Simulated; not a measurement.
# Formation energy of V_Cd in CdTe

A Cd vacancy (V_Cd) in CdTe (F4̄3m), in a supercell of 54 atoms, by r²SCAN. Formation energies are given under Cd-rich conditions. Each straight piece belongs to one charge state, whose charge is the slope; dots mark the transition levels.

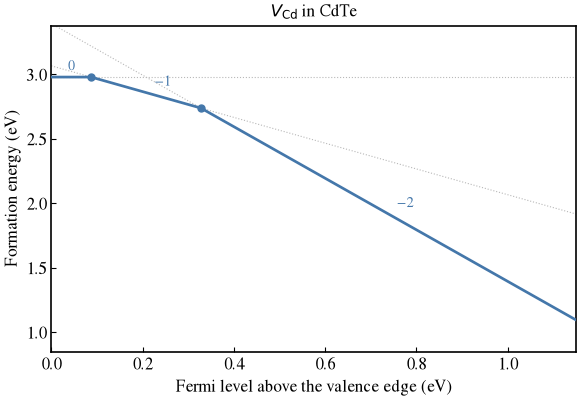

As the Fermi level rises through the gap, the lowest state goes 0 → −1 → −2. The transition levels are ε(0/−1) = 0.09 eV and ε(−1/−2) = 0.33 eV, counted from the valence edge. ε(0/−1) lies so close to a band edge that a cell of 54 atoms can't tell it from a shallow level. The range of −1 is narrower than the shift that the finite-size corrections give these levels, so it is uncertain.

| charge state | formation energy at the valence edge (eV) | at the conduction edge (eV) |
| --- | --- | --- |
| 0 | 2.98 | 2.98 |
| −1 | 3.07 | 1.92 |
| −2 | 3.40 | 1.10 |

Charge states from +1 to −2 were run. In charge state +1 carriers would sit in a band of the host, so it is left out. Charged states carry corrections for the periodic images and the potential's zero, of up to 0.93 eV. The gap is 1.15 eV in r²SCAN, as a rule still less than the measured one. Compounds other than the host aren't considered in these limits.

Values given without a source come from calculations.

Wall times in the study that this comes from, which may hold more runs than are used here, on shared hosts:

| run | level | formula | atoms | charge | k-mesh | cutoff | hardware | runs | wall time |
| --- | --- | --- | --- | --- | --- | --- | --- | --- | --- |
| relaxation of atoms | r2SCAN | Cd26Te27 | 53 | -2 | 1×1×1 | 500 eV | 1 × NVIDIA H100 80GB HBM3 with 6 threads of AMD EPYC 7R13 (Zen 3) | 1 | 17 s |
| relaxation of atoms | r2SCAN, spin-polarised | Cd26Te27 | 53 | -1 | 1×1×1 | 500 eV | 1 × NVIDIA H100 80GB HBM3 with 6 threads of AMD EPYC 7R13 (Zen 3) | 1 | 43 s |
| relaxation of atoms | r2SCAN | Cd26Te27 | 53 | 0 | 1×1×1 | 500 eV | 1 × NVIDIA H100 80GB HBM3 with 6 threads of AMD EPYC 7R13 (Zen 3) | 1 | 29 s |
| relaxation of atoms | r2SCAN, spin-polarised | Cd26Te27 | 53 | 0 | 1×1×1 | 500 eV | 1 × NVIDIA H100 80GB HBM3 with 6 threads of AMD EPYC 7R13 (Zen 3) | 1 | 33 s |
| relaxation of atoms | r2SCAN, spin-polarised | Cd26Te27 | 53 | +1 | 1×1×1 | 500 eV | 1 × NVIDIA H100 80GB HBM3 with 6 threads of AMD EPYC 7R13 (Zen 3) | 2 | 41 to 71 s each |
| relaxation of atoms and bands | r2SCAN | CdTe | 2 | 0 | 3×3×3 | 500 eV | 6 threads of AMD EPYC 7R13 (Zen 3) | 1 | 3.3 s |
| SCF, from a saved state | r2SCAN | Cd26Te27 | 53 | -2 | 2×2×2 | 500 eV | 1 × NVIDIA H100 80GB HBM3 with 6 threads of AMD EPYC 7R13 (Zen 3) | 1 | 21 s |
| SCF, from a saved state | r2SCAN | Cd26Te27 | 53 | 0 | 2×2×2 | 500 eV | 1 × NVIDIA H100 80GB HBM3 with 6 threads of AMD EPYC 7R13 (Zen 3) | 5 | 9.3 to 25 s each |
| SCF and fields at the nuclei, from a saved state | r2SCAN, spin-polarised | Cd26Te27 | 53 | -1 | 2×2×2 | 500 eV | 1 × NVIDIA H100 80GB HBM3 with 6 threads of AMD EPYC 7R13 (Zen 3) | 1 | 58 s |
| SCF and fields at the nuclei, from a saved state | r2SCAN, spin-polarised | Cd26Te27 | 53 | 0 | 2×2×2 | 500 eV | 1 × NVIDIA H100 80GB HBM3 with 6 threads of AMD EPYC 7R13 (Zen 3) | 1 | 54 s |
| SCF and fields at the nuclei, from a saved state | r2SCAN, spin-polarised | Cd26Te27 | 53 | +1 | 2×2×2 | 500 eV | 1 × NVIDIA H100 80GB HBM3 with 6 threads of AMD EPYC 7R13 (Zen 3) | 2 | 47 to 50 s each |
| SCF and bands | r2SCAN | CdTe | 2 | 0 | 6×6×6 | 500 eV | 6 threads of AMD EPYC 7R13 (Zen 3) | 1 | 3 s |
| place-levels (post-processing) | r2SCAN | Cd26Te27 | 53 | 0 | – | – | 6 threads of AMD EPYC 7R13 (Zen 3) | 1 | 0.57 s |

Each time is that of one step. Some steps read the files of earlier runs, which need not all be listed here.
